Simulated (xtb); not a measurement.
# Frequency calculation of C₂H₂Cl₂NSi (part 1 of 2)

- system: C₂H₂Cl₂NSi, multiplicity 2, SMILES [C]#C[Si](N)(Cl)Cl
- method: GFN2-xTB (xtb 6.7.1 later snapshot)

The geometry was optimised with GFN2-xTB.

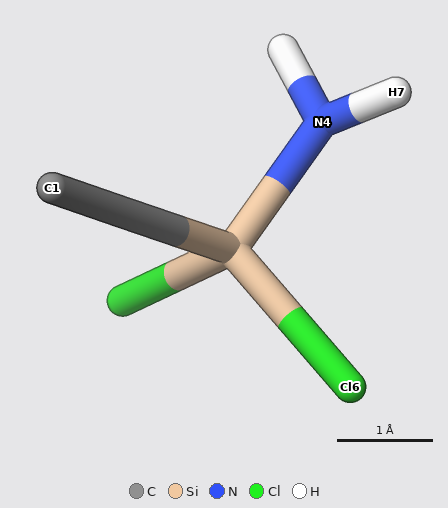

Fig. 1: The input geometry (stick view, seen at a tilt; atoms are numbered from 1 in the order of the input).

## The input (mol.xyz)
```
8

C      1.691605    -1.164997     2.041847
C      1.091608    -0.502761     1.241867
Si     0.150040     0.527311    -0.006536
N     -1.005207    -0.377273    -0.894696
Cl     1.492593     1.258490    -1.313924
Cl    -0.839126     1.950298     1.014684
H     -1.866436    -0.674720    -0.467071
H     -0.715067    -1.016337    -1.616172
```

## File xcontrol
```
$symmetry
   desy=0.001
$end
```

Launch command:
```bash
xtb mol.xyz --hess -I xcontrol -c 0 -u 1 > out.txt
```

## Output
```
* xtb version 6.7.1
   ID    Z sym.   atoms
    1    6 C      1, 2
    2   14 Si     3
    3    7 N      4
    4   17 Cl     5, 6
    5    1 H      7, 8

           -------------------------------------------------
          |                Calculation Setup                |
           -------------------------------------------------

          program call               : xtb mol.xyz --hess -I xcontrol -c 0 -u 1
          coordinate file            : mol.xyz
          omp threads                :                     1

           -------------------------------------------------
          |                 G F N 2 - x T B                 |
           -------------------------------------------------

      * Hamiltonian:
        H0-scaling (s, p, d)           1.850000    2.230000    2.230000
        zeta-weighting                 0.500000
      * Dispersion:
        s8                             2.700000
        a1                             0.520000
        a2                             5.000000
        s9                             5.000000
      * Repulsion:
        kExp                           1.500000    1.000000
        rExp                           1.000000
      * Coulomb:
        alpha                          2.000000
        third order                    shell-resolved
        anisotropic                    true
        a3                             3.000000
        a5                             4.000000
        cn-shift                       1.200000
        cn-exp                         4.000000
        max-rad                        5.000000

          ...................................................
          :                      SETUP                      :
          :.................................................:
          :  # basis functions                  44          :
          :  # atomic orbitals                  41          :
          :  # shells                           17          :
          :  # electrons                        33          :
          :  max. iterations                   250          :
          :  Hamiltonian                  GFN2-xTB          :
          :  restarted?                      false          :
          :  GBSA solvation                  false          :
          :  PC potential                    false          :
          :  electronic temp.          300.0000000     K    :
          :  accuracy                    1.0000000          :
          :  -> integral cutoff          0.2500000E+02      :
          :  -> integral neglect         0.1000000E-07      :
          :  -> SCF convergence          0.1000000E-05 Eh   :
          :  -> wf. convergence          0.1000000E-03 e    :
          :  Broyden damping             0.4000000          :
          :  net charge                          0          :
          :  unpaired electrons                  1          :
          ...................................................

 iter      E             dE          RMSdq      gap      omega  full diag
   1    -18.9266064 -0.189266E+02  0.777E+00    4.39       0.0  T
   2    -18.9792294 -0.526230E-01  0.755E+00    2.83       1.0  T
   3    -19.1337037 -0.154474E+00  0.403E+00    4.39       1.0  T
   4    -19.0540639  0.796398E-01  0.344E+00    3.92       1.0  T
   5    -19.1252489 -0.711850E-01  0.194E+00    4.53       1.0  T
   6    -19.1621730 -0.369241E-01  0.535E-01    4.44       1.0  T
   7    -19.1631243 -0.951295E-03  0.328E-01    4.37       1.0  T
   8    -19.1638113 -0.687021E-03  0.160E-01    4.40       1.0  T
   9    -19.1638378 -0.265543E-04  0.121E-01    4.40       1.0  T
  10    -19.1638929 -0.551028E-04  0.371E-02    4.41       1.0  T
  11    -19.1638956 -0.270618E-05  0.202E-02    4.41       1.8  T
  12    -19.1638994 -0.377735E-05  0.763E-03    4.41       4.6  T
  13    -19.1638995 -0.881663E-07  0.249E-03    4.41      14.2  T
  14    -19.1638995  0.234679E-07  0.220E-03    4.41      16.1  T
  15    -19.1638995 -0.308391E-07  0.121E-03    4.41      29.2  T
  16    -19.1638995 -0.808687E-08  0.617E-04    4.41      57.3  T
  17    -19.1638995 -0.171939E-08  0.347E-04    4.41     102.0  T

   *** convergence criteria satisfied after 17 iterations ***

         #    Occupation            Energy/Eh            Energy/eV
      -------------------------------------------------------------
         1        2.0000           -1.0741306             -29.2286
       ...           ...                  ...                  ...
        11        2.0000           -0.4496362             -12.2352
        12        2.0000           -0.4490434             -12.2191
        13        2.0000           -0.4433114             -12.0631
        14        2.0000           -0.4402783             -11.9806
        15        2.0000           -0.4311620             -11.7325
        16        2.0000           -0.4290104             -11.6740
        17        1.0000           -0.3823379             -10.4039 (HOMO)
        18                         -0.2201717              -5.9912 (LUMO)
        19                         -0.2191383              -5.9631
        20                         -0.1551288              -4.2213
        21                         -0.1221869              -3.3249
        22                         -0.1203156              -3.2740
       ...                                ...                  ...
        41                          1.1551968              31.4345
      -------------------------------------------------------------
                  HL-Gap            0.1621662 Eh            4.4128 eV
             Fermi-level           -0.3534410 Eh           -9.6176 eV

 SCC (total)                   0 d,  0 h,  0 min,  0.009 sec
 SCC setup                      ...        0 min,  0.000 sec (  0.905%)
 Dispersion                     ...        0 min,  0.000 sec (  0.448%)
 classical contributions        ...        0 min,  0.000 sec (  0.073%)
 integral evaluation            ...        0 min,  0.001 sec ( 12.164%)
 iterations                     ...        0 min,  0.006 sec ( 65.549%)
 molecular gradient             ...        0 min,  0.002 sec ( 19.565%)
 printout                       ...        0 min,  0.000 sec (  1.154%)

         :::::::::::::::::::::::::::::::::::::::::::::::::::::
         ::                     SUMMARY                     ::
         :::::::::::::::::::::::::::::::::::::::::::::::::::::
         :: total energy             -18.967266912940 Eh    ::
         :: gradient norm              0.000079989242 Eh/a0 ::
         :: HOMO-LUMO gap              4.412767139236 eV    ::
         ::.................................................::
         :: SCC energy               -19.163886105319 Eh    ::
         :: -> isotropic ES            0.035152638739 Eh    ::
         :: -> anisotropic ES          0.001872201981 Eh    ::
         :: -> anisotropic XC          0.004084773461 Eh    ::
         :: -> dispersion             -0.007658840546 Eh    ::
         :: repulsion energy           0.196619192379 Eh    ::
         :: add. restraining           0.000000000000 Eh    ::
         :: total charge               0.000000000002 e     ::
         :::::::::::::::::::::::::::::::::::::::::::::::::::::

           -------------------------------------------------
          |                Numerical Hessian                |
           -------------------------------------------------
step length          :   0.00500
SCC accuracy         :   0.30000
Hessian scale factor :   1.00000
frozen atoms in %    :   0.00000    0
RMS gradient         :   0.00008
estimated CPU  time      0.00 min

writing file <hessian>, containing the non-mass-weighted Hessian matrix in atomic units (Eₕ/Bohr²).

 projected vibrational frequencies (cm⁻¹)
eigval :       -0.00    -0.00    -0.00    -0.00     0.00     0.00
eigval :       92.06   101.53   141.45   168.06   202.76   223.54
eigval :      243.07   245.56   424.80   464.17   527.06   641.01
eigval :      804.17   910.99  1486.35  2213.54  3480.70  3518.95
           -------------------------------------------------
          |                Property Printout                |
           -------------------------------------------------

    * Orbital Energies and Occupations

         #    Occupation            Energy/Eh            Energy/eV
      -------------------------------------------------------------
         1        2.0000           -1.0741308             -29.2286
       ...           ...                  ...                  ...
         5        2.0000           -0.6080416             -16.5457
         6        2.0000           -0.5518615             -15.0169
         7        2.0000           -0.5122236             -13.9383
         8        2.0000           -0.4904896             -13.3469
         9        2.0000           -0.4810361             -13.0897
        10        2.0000           -0.4510966             -12.2750
        11        2.0000           -0.4496362             -12.2352
        12        2.0000           -0.4490434             -12.2191
        13        2.0000           -0.4433114             -12.0631
        14        2.0000           -0.4402803             -11.9806
        15        2.0000           -0.4311588             -11.7324
        16        2.0000           -0.4290099             -11.6740
        17        1.0000           -0.3823354             -10.4039 (HOMO)
        18                         -0.2201702              -5.9911 (LUMO)
        19                         -0.2191368              -5.9630
        20                         -0.1551298              -4.2213
        21                         -0.1221860              -3.3248
        22                         -0.1203146              -3.2739
        23                         -0.0691020              -1.8804
        24                         -0.0055764              -0.1517
        25                          0.0036436               0.0991
        26                          0.0039485               0.1074
        27                          0.0066904               0.1821
        28                          0.0072115               0.1962
       ...                                ...                  ...
        41                          1.1552000              31.4346
      -------------------------------------------------------------
                  HL-Gap            0.1621652 Eh            4.4127 eV
             Fermi-level           -0.3534392 Eh           -9.6176 eV
```

Time and hardware: the xtb run behind this (8 atoms in its input) took 0.31 s of wall time on one thread of Arm Neoverse V1. The host was shared with other jobs.
